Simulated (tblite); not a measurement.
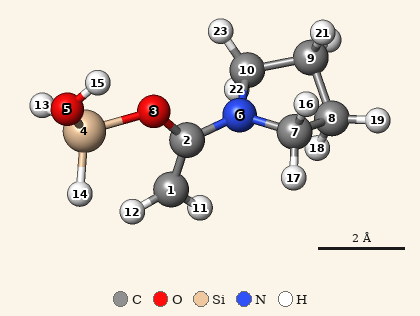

**Figure 1.** The input geometry (ball-and-stick view, seen at a tilt; atoms are numbered from 1 in the order of the input).

**Run report: C6H13NO2Si, geometry relaxation (part 1 of 4)**

C6H13NO2Si, computed with GFN2-xTB geometry optimisation, gas phase (tblite 0.8.0).

It belongs to a series of runs on one base structure; here: H on C replaced by N-pyrrolidinyl.

**Output**
```
step      E/eV     max force
  0    -879.51211    2.873
  1    -879.76929    1.555
  2    -879.92697    0.979
  3    -880.00819    1.084
  4    -880.07554    0.644
  5    -880.10936    0.503
  6    -880.15951    0.579
  7    -880.19560    0.502
  8    -880.22098    0.426
  9    -880.24829    0.358
 10    -880.27856    0.544
 11    -880.31110    0.481
 12    -880.33353    0.266
 13    -880.34640    0.282
 14    -880.35854    0.308
 15    -880.37375    0.348
 16    -880.38719    0.268
 17    -880.39869    0.252
 18    -880.41048    0.301
 19    -880.42406    0.412
 20    -880.43718    0.318
 21    -880.44562    0.187
 22    -880.44968    0.114
 23    -880.45241    0.139
 24    -880.45484    0.116
 25    -880.45660    0.080
 26    -880.45788    0.071
 27    -880.45897    0.085
 28    -880.45996    0.069
 29    -880.46069    0.056
 30    -880.46120    0.054
 31    -880.46173    0.057
 32    -880.46246    0.063
 33    -880.46332    0.071
 34    -880.46408    0.061
 35    -880.46464    0.051
 36    -880.46513    0.063
 37    -880.46571    0.056
 38    -880.46637    0.059
 39    -880.46702    0.061
 40    -880.46768    0.055
 41    -880.46844    0.080
 42    -880.46933    0.081
 43    -880.47020    0.071
 44    -880.47094    0.072
 45    -880.47161    0.058
 46    -880.47236    0.063
 47    -880.47320    0.060
 48    -880.47389    0.057
 49    -880.47435    0.046
 50    -880.47470    0.048
 51    -880.47511    0.053
 52    -880.47559    0.054
 53    -880.47610    0.059
 54    -880.47661    0.051
 55    -880.47714    0.048
 56    -880.47772    0.057
 57    -880.47832    0.050
 58    -880.47889    0.057
 59    -880.47951    0.060
 60    -880.48032    0.071
 61    -880.48136    0.097
 62    -880.48236    0.071
 63    -880.48319    0.058
 64    -880.48365    0.055
 65    -880.48402    0.052
 66    -880.48449    0.057
 67    -880.48518    0.056
 68    -880.48586    0.058
 69    -880.48647    0.059
 70    -880.48704    0.063
 71    -880.48776    0.071
 72    -880.48870    0.093
 73    -880.49011    0.095
 74    -880.49248    0.116
 75    -880.49492    0.134
 76    -880.49742    0.114
 77    -880.50041    0.157
 78    -880.50100    0.302
 79    -880.50723    0.286
 80    -880.51134    0.269
 81    -880.52182    0.229
 82    -880.52485    0.146
 83    -880.52869    0.107
 84    -880.53338    0.203
 85    -880.53697    0.123
 86    -880.54185    0.134
 87    -880.54621    0.151
 88    -880.55284    0.285
 89    -880.55964    0.246
 90    -880.56697    0.195
 91    -880.56208    0.357
 92    -880.57428    0.194
 93    -880.57745    0.152
 94    -880.58286    0.146
 95    -880.58516    0.444
 96    -880.60059    0.148
 97    -880.60650    0.148
 98    -880.61332    0.350
 99    -880.62336    0.254
100    -880.62766    0.261
101    -880.63601    0.200
102    -880.64222    0.175
103    -880.64972    0.180
104    -880.65496    0.213
105    -880.66061    0.207
106    -880.66648    0.252
107    -880.67257    0.260
108    -880.67829    0.241
109    -880.68313    0.141
110    -880.68684    0.198
111    -880.68903    0.227
112    -880.69110    0.142
113    -880.69256    0.084
114    -880.69423    0.078
115    -880.69624    0.126
116    -880.69808    0.137
117    -880.70001    0.118
118    -880.70190    0.076
119    -880.70373    0.088
120    -880.70567    0.088
121    -880.70753    0.138
122    -880.70954    0.128
123    -880.71146    0.299
124    -880.71471    0.143
125    -880.71906    0.121
126    -880.72240    0.175
127    -880.72452    0.152
128    -880.72644    0.146
129    -880.73089    0.160
130    -880.73355    0.151
131    -880.73686    0.148
132    -880.73932    0.219
133    -880.74079    0.332
134    -880.74402    0.125
135    -880.74639    0.167
136    -880.74965    0.161
137    -880.75388    0.150
138    -880.76010    0.186
139    -880.76587    0.270
140    -880.76807    0.359
141    -880.77364    0.139
142    -880.77724    0.147
143    -880.78178    0.111
144    -880.78438    0.132
145    -880.78657    0.113
146    -880.78945    0.121
147    -880.79340    0.118
148    -880.79644    0.151
149    -880.79915    0.106
150    -880.80134    0.090
151    -880.80306    0.090
152    -880.80454    0.070
153    -880.80606    0.075
154    -880.80675    0.069
155    -880.80730    0.053
156    -880.80788    0.045
157    -880.80842    0.036
158    -880.80871    0.039
159    -880.80896    0.031
160    -880.80918    0.032
161    -880.80936    0.025
162    -880.80953    0.036
163    -880.80972    0.030
164    -880.81000    0.040
165    -880.81033    0.047
166    -880.81084    0.056
167    -880.81148    0.054
168    -880.81215    0.046
169    -880.81268    0.045
170    -880.81310    0.044
171    -880.81351    0.038
172    -880.81395    0.045
173    -880.81441    0.045
174    -880.81481    0.044
175    -880.81513    0.040
176    -880.81543    0.039
177    -880.81575    0.048
178    -880.81613    0.054
179    -880.81657    0.051
180    -880.81703    0.050
181    -880.81747    0.040
182    -880.81788    0.037
183    -880.81823    0.038
184    -880.81852    0.029
185    -880.81874    0.028
186    -880.81890    0.025
187    -880.81899    0.017
188    -880.81906    0.013
189    -880.81911    0.016
190    -880.81915    0.012
191    -880.81918    0.015
192    -880.81921    0.012
193    -880.81923    0.014
194    -880.81927    0.015
195    -880.81932    0.022
196    -880.81939    0.024
197    -880.81948    0.019
198    -880.81957    0.022
199    -880.81967    0.021
200    -880.81977    0.018
201    -880.81986    0.017
202    -880.81997    0.024
203    -880.82011    0.026
204    -880.82028    0.027
205    -880.82049    0.033
206    -880.82075    0.036
207    -880.82110    0.034
208    -880.82146    0.059
209    -880.82095    0.234
210    -880.82193    0.031
211    -880.82209    0.024
212    -880.82225    0.019
213    -880.82248    0.032
214    -880.82258    0.021
215    -880.82272    0.017
216    -880.82280    0.016
217    -880.82288    0.019
218    -880.82297    0.033
219    -880.82306    0.020
220    -880.82312    0.025
221    -880.82317    0.021
222    -880.82323    0.023
223    -880.82335    0.030
224    -880.82348    0.032
225    -880.82359    0.049
226    -880.82364    0.012
227    -880.82370    0.053
228    -880.82376    0.040
229    -880.82392    0.013
230    -880.82397    0.015
231    -880.82403    0.016
232    -880.82408    0.018
233    -880.82415    0.018
234    -880.82422    0.018
235    -880.82428    0.011
236    -880.82431    0.009
```

**Trajectory as extended XYZ (Å, eV, eV/Å), 35 of the 237 frames kept, from step=0 to step=236**
```
23
Properties=species:S:1:pos:R:3:forces:R:3 step=0 energy=-879.51211
C     1.2670   -1.5617   -0.2543   -0.6290   0.2670   0.1240
C     0.8522   -0.3071   -0.0735   -0.2320  -0.0920   0.4590
O     1.7203    0.7782   -0.0915    1.1080  -0.6180   0.0500
Si    3.4358    0.6060   -0.1124   -0.2660   1.0770  -0.2790
O     4.1491    1.9817   -0.8087   -2.8070   0.0710   0.6090
N    -0.5283   -0.0813    0.1826    1.2290   0.6580  -0.2450
C    -1.5200    0.0034   -0.8718    0.1850  -0.5130   0.5240
C    -2.7330   -0.4909   -0.0864   -0.0820   0.0260  -0.4100
C    -2.5980    0.4268    1.1274   -0.4840  -0.3910  -0.3670
C    -1.1628    0.1068    1.4856    0.9380   0.4390   0.2060
H     0.5096   -2.3284   -0.2093    0.2250  -0.0630  -0.0470
H     2.2822   -1.8383   -0.4475   -0.1590  -0.1000  -0.0160
H     3.9975    0.4340    1.2670   -0.4520   0.1780  -0.5610
H     3.7980   -0.5532   -0.9446    0.1140   0.4710  -0.0080
H     3.4626    2.7194   -0.9343    1.6100  -1.4720   0.1930
H    -1.6687    1.0509   -1.1832    0.0770  -0.3060  -0.4570
H    -1.2483   -0.6911   -1.6666    0.0150   0.3880  -0.3120
H    -2.5016   -1.5456    0.1850   -0.6760   0.6390  -0.1700
H    -3.6766   -0.3579   -0.6214    0.1120  -0.3030   0.1040
H    -3.3192    0.1748    1.9125    0.2420   0.3240  -0.0720
H    -2.7231    1.4595    0.7384    0.0330  -0.4780   0.7090
H    -1.1114   -0.8696    2.0014    0.0220   0.3790   0.3240
H    -0.6879    0.9107    2.1016   -0.1220  -0.5820  -0.3590
23
Properties=species:S:1:pos:R:3:forces:R:3 step=7 energy=-880.19560
C     1.2213   -1.5907   -0.2354   -0.1340  -0.2320   0.0180
C     0.8568   -0.3379   -0.0196   -0.2760   0.3500  -0.0460
O     1.7426    0.6987   -0.0511    0.3780  -0.1930   0.0440
Si    3.3796    0.5821   -0.1055    0.0360   0.4920  -0.0920
O     3.9893    1.9373   -0.7559   -0.1830   0.0430   0.0030
N    -0.4604    0.1186    0.1711   -0.0350  -0.2230  -0.0230
C    -1.4732   -0.0224   -0.8766   -0.1500  -0.0270   0.0970
C    -2.7205   -0.4823   -0.1165   -0.0420  -0.0360   0.0480
C    -2.5762    0.3958    1.1274   -0.1250  -0.0360  -0.0740
C    -1.1144    0.1292    1.4780    0.1070   0.1450  -0.0200
H     0.4933   -2.3772   -0.2156   -0.0850  -0.0810  -0.0090
H     2.2403   -1.8575   -0.4489   -0.1920  -0.0550   0.0860
H     3.9229    0.4663    1.2408   -0.0970  -0.0620   0.1080
H     3.8558   -0.4717   -0.9853    0.0900  -0.0140  -0.1100
H     3.4933    2.7322   -0.9452   -0.0340  -0.1980   0.1070
H    -1.6510    0.9828   -1.2799   -0.0940   0.0250  -0.1720
H    -1.1975   -0.6647   -1.7165    0.2090  -0.1500   0.2660
H    -2.6278   -1.5363    0.1693    0.0500   0.1130  -0.0660
H    -3.6659   -0.3739   -0.6557    0.2350   0.2260   0.0160
H    -3.2751    0.1755    1.9315    0.0940  -0.2090   0.0440
H    -2.7177    1.4396    0.8471    0.0450   0.0420  -0.0070
H    -1.0569   -0.8223    2.0394    0.2350   0.0020  -0.2770
H    -0.6633    0.9058    2.0993   -0.0290   0.0770   0.0590
23
Properties=species:S:1:pos:R:3:forces:R:3 step=14 energy=-880.35854
C     1.1149   -1.6301   -0.2140    0.0760  -0.0840  -0.0340
C     0.8279   -0.3507   -0.0223   -0.0620   0.1090   0.0010
O     1.7805    0.6094   -0.0164    0.0520   0.1170  -0.1230
Si    3.4083    0.5862   -0.1043   -0.1220   0.2810  -0.0310
O     3.9312    1.9706   -0.7634   -0.1070   0.0490   0.0240
N    -0.4477    0.2185    0.1433    0.0460   0.1570  -0.0180
C    -1.4543   -0.0268   -0.8811   -0.0330  -0.0800   0.0020
C    -2.7066   -0.4578   -0.1212   -0.0110  -0.0220   0.0000
C    -2.5513    0.3792    1.1481   -0.0490  -0.0320  -0.0610
C    -1.0729    0.1790    1.4586    0.0840  -0.0090  -0.0010
H     0.4000   -2.4296   -0.2201   -0.2090   0.1600   0.0160
H     2.1333   -1.9038   -0.4000    0.0930  -0.1450   0.0410
H     3.8455    0.4616    1.2761    0.1610  -0.0240   0.0980
H     3.9297   -0.3953   -1.0314    0.1150  -0.1920  -0.0680
H     3.4083    2.7556   -0.9128   -0.0410  -0.1600   0.1410
H    -1.6764    0.9146   -1.4015    0.1250   0.0470  -0.0290
H    -1.0881   -0.7407   -1.6161   -0.0900  -0.1620  -0.0590
H    -2.6741   -1.5189    0.1359    0.0310   0.0230  -0.0660
H    -3.6144   -0.2622   -0.6910   -0.0010   0.0450   0.1210
H    -3.2056    0.0758    1.9622    0.0230  -0.0320   0.0070
H    -2.7215    1.4298    0.9142   -0.1000   0.0110   0.0370
H    -0.9085   -0.7931    1.9428    0.0020  -0.0890   0.0720
H    -0.6631    0.9555    2.1106    0.0180   0.0330  -0.0690
23
Properties=species:S:1:pos:R:3:forces:R:3 step=21 energy=-880.44562
C     1.0670   -1.6178   -0.1981   -0.0570   0.0290   0.0080
C     0.8424   -0.3167   -0.0552    0.0370  -0.0730   0.0240
O     1.8136    0.6144   -0.0847   -0.0850   0.0920   0.0300
Si    3.4390    0.5943   -0.1065    0.0390  -0.0750  -0.0500
O     3.8823    2.0084   -0.7503    0.0680   0.0290   0.0230
N    -0.4304    0.2841    0.1033    0.0360  -0.0920  -0.0160
C    -1.4401   -0.0486   -0.9046    0.0710   0.0290   0.0240
C    -2.6936   -0.4396   -0.1242   -0.0330   0.0650  -0.0400
C    -2.5307    0.3569    1.1641    0.0960  -0.0180   0.0470
C    -1.0356    0.2017    1.4330    0.0540   0.0060  -0.0480
H     0.2524   -2.3177   -0.2085   -0.0270  -0.0220   0.0700
H     2.0563   -2.0164   -0.3337   -0.0670   0.0870  -0.0030
H     3.8886    0.4552    1.2756    0.0350   0.0060   0.0070
H     4.0024   -0.3968   -1.0143    0.0200  -0.0190   0.0200
H     3.2773    2.7418   -0.8067   -0.0620   0.0350   0.0420
H    -1.6073    0.8583   -1.5037   -0.0780  -0.1350  -0.0070
H    -1.1023   -0.8517   -1.5650   -0.0020   0.0860  -0.0420
H    -2.6902   -1.5128    0.0787   -0.0260   0.0660   0.0390
H    -3.6049   -0.1788   -0.6494   -0.1320  -0.0450  -0.1250
H    -3.1466   -0.0129    1.9818    0.0370  -0.0160   0.0110
H    -2.7754    1.4063    0.9817    0.0560  -0.0850   0.0340
H    -0.8271   -0.7748    1.9024   -0.0310   0.0730   0.0070
H    -0.6419    0.9902    2.0802    0.0490  -0.0240  -0.0540
23
Properties=species:S:1:pos:R:3:forces:R:3 step=28 energy=-880.45996
C     1.0460   -1.6160   -0.1883    0.0050   0.0230   0.0090
C     0.8434   -0.3111   -0.0607    0.0080  -0.0350  -0.0210
O     1.8167    0.6193   -0.0890   -0.0220  -0.0290  -0.0140
Si    3.4461    0.5939   -0.1125    0.0140  -0.0670   0.0060
O     3.8746    2.0254   -0.7320    0.0140  -0.0090   0.0250
N    -0.4301    0.2869    0.0867    0.0160   0.0080  -0.0250
C    -1.4409   -0.0574   -0.9150    0.0370   0.0270  -0.0060
C    -2.7000   -0.4289   -0.1323    0.0210  -0.0070   0.0110
C    -2.5180    0.3496    1.1674    0.0360   0.0170   0.0270
C    -1.0198    0.2073    1.4202    0.0070   0.0020  -0.0370
H     0.2158   -2.2995   -0.1785    0.0470  -0.0030   0.0340
H     2.0289   -2.0249   -0.3236   -0.0090   0.0030   0.0020
H     3.9040    0.4549    1.2687    0.0040  -0.0070  -0.0090
H     4.0251   -0.4017   -1.0098   -0.0380   0.0440   0.0200
H     3.2406    2.7365   -0.7673   -0.0190   0.0360   0.0120
H    -1.6154    0.8303   -1.5359   -0.0290   0.0050   0.0170
H    -1.0987   -0.8620   -1.5703   -0.0330  -0.0040  -0.0050
H    -2.7095   -1.4986    0.0758   -0.0140  -0.0510   0.0120
H    -3.6121   -0.1705   -0.6652   -0.0130   0.0210   0.0070
H    -3.1115   -0.0434    1.9903   -0.0150   0.0050  -0.0030
H    -2.7697    1.3983    1.0121   -0.0100   0.0060   0.0050
H    -0.8050   -0.7620    1.9002    0.0100   0.0290  -0.0270
H    -0.6151    1.0007    2.0554   -0.0160  -0.0160  -0.0410
23
Properties=species:S:1:pos:R:3:forces:R:3 step=35 energy=-880.46464
C     1.0467   -1.6214   -0.1789    0.0080   0.0100   0.0030
C     0.8437   -0.3151   -0.0752   -0.0110  -0.0030   0.0050
O     1.8163    0.6150   -0.1036    0.0060  -0.0260  -0.0260
Si    3.4457    0.5898   -0.1066    0.0170  -0.0120  -0.0080
O     3.8681    2.0344   -0.7006    0.0260   0.0030   0.0200
N    -0.4275    0.2897    0.0636   -0.0210  -0.0050   0.0120
C    -1.4483   -0.0598   -0.9236   -0.0070   0.0010  -0.0140
C    -2.7007   -0.4309   -0.1291   -0.0150   0.0120  -0.0090
C    -2.5092    0.3491    1.1682    0.0000   0.0090   0.0050
C    -1.0081    0.2155    1.4003   -0.0100   0.0030   0.0320
H     0.2208   -2.3081   -0.1396    0.0180  -0.0010  -0.0200
H     2.0290   -2.0289   -0.3182    0.0130  -0.0130   0.0270
H     3.9156    0.4432    1.2708   -0.0370  -0.0240  -0.0230
H     4.0185   -0.3969   -1.0156   -0.0120   0.0310   0.0080
H     3.2272    2.7399   -0.7375   -0.0090   0.0110   0.0090
H    -1.6390    0.8284   -1.5390    0.0090  -0.0090  -0.0090
H    -1.1168   -0.8656   -1.5816    0.0020  -0.0060  -0.0260
H    -2.7221   -1.5022    0.0793    0.0140   0.0190  -0.0090
H    -3.6108   -0.1593   -0.6583   -0.0480  -0.0160   0.0070
H    -3.0973   -0.0502    1.9924    0.0300   0.0040   0.0200
H    -2.7702    1.3972    1.0234   -0.0090  -0.0020  -0.0320
H    -0.7845   -0.7499    1.8799    0.0230  -0.0090   0.0160
H    -0.6018    1.0129    2.0258    0.0150   0.0230   0.0130
23
Properties=species:S:1:pos:R:3:forces:R:3 step=42 energy=-880.46933
C     1.0555   -1.6310   -0.1661   -0.0020  -0.0110  -0.0050
C     0.8415   -0.3250   -0.0919    0.0000   0.0180  -0.0260
O     1.8122    0.6065   -0.1390    0.0090   0.0420  -0.0020
Si    3.4407    0.5882   -0.1079    0.0110   0.0060   0.0030
O     3.8729    2.0527   -0.6459   -0.0270  -0.0080   0.0250
N    -0.4284    0.2834    0.0414   -0.0350  -0.0040  -0.0060
C    -1.4616   -0.0604   -0.9356   -0.0550  -0.0250  -0.0080
C    -2.7093   -0.4295   -0.1264    0.0140  -0.0160   0.0050
C    -2.4998    0.3528    1.1691   -0.0210  -0.0220  -0.0320
C    -0.9950    0.2269    1.3847   -0.0270   0.0060   0.0190
H     0.2403   -2.3275   -0.1167   -0.0460  -0.0130  -0.0140
H     2.0418   -2.0337   -0.2889    0.0300   0.0040   0.0120
H     3.8973    0.4049    1.2690   -0.0380  -0.0260  -0.0150
H     4.0116   -0.3798   -1.0344    0.0320   0.0030  -0.0270
H     3.2187    2.7458   -0.6998    0.0140  -0.0020   0.0020
H    -1.6571    0.8282   -1.5495    0.0120   0.0030   0.0140
H    -1.1412   -0.8647   -1.6028    0.0060  -0.0050   0.0260
H    -2.7256   -1.5016    0.0794    0.0140   0.0220   0.0090
H    -3.6347   -0.1619   -0.6372    0.0790  -0.0100   0.0160
H    -3.0689   -0.0464    2.0077    0.0090   0.0220  -0.0300
H    -2.7750    1.3968    1.0141    0.0370  -0.0180   0.0360
H    -0.7549   -0.7300    1.8744   -0.0290  -0.0070   0.0110
H    -0.5859    1.0323    1.9986    0.0150   0.0420  -0.0120
```

Time and hardware: the GFN2-xTB geometry optimisation behind this (23 atoms in its input) took 5.7 s of wall time on one thread of Intel Xeon at 2.5 GHz, with a peak memory of 0.18 GiB. The host was shared with other jobs.
